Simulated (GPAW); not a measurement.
# Bands of SnS along high-symmetry lines

A single layer of SnS with a rectangular cell, 2.9 Å from its lowest to its highest nuclei, a = 4.024 Å and b = 3.977 Å in the plane. The bands below were taken from an LDA calculation by GPAW (a plane-wave cutoff of 450 eV). Dots are the computed points. Zero is the top of the valence band.

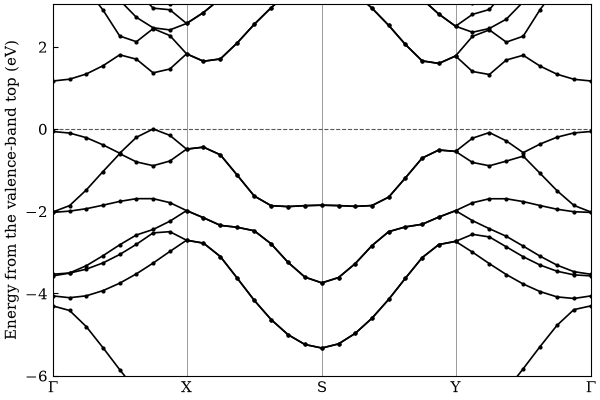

On the lines shown, the highest filled state is between X and Γ (about 25 % of the way from X), the lowest empty one at Γ. The gap between them is 1.17 eV and indirect; the smallest vertical gap is 1.23 eV, at Γ. Gaps from LDA tend to fall short of measured ones, often by a third or more. Spin–orbit coupling is left out.

| point | highest filled (eV) | lowest empty (eV) | difference (eV) |
| --- | --- | --- | --- |
| Γ | −0.06 | 1.17 | 1.23 |
| X | −0.49 | 1.83 | 2.32 |
| S | −1.85 | 3.69 | 5.54 |
| Y | −0.55 | 1.77 | 2.32 |

Some of these levels lie outside the frame of the plot.

Wall times in the study that this comes from, which may hold more runs than are used here (GPAW, LDA, SnS, 4 atoms, cutoff 450 eV), all on 16 MPI ranks of Arm Neoverse V2, shared host:

| run | k-mesh | wall time |
| --- | --- | --- |
| SCF | 8×8×1 | 7.4 s |
| bands | – | 8.5 s |

Each time is that of one step. Some steps read the files of earlier runs, which need not all be listed here.
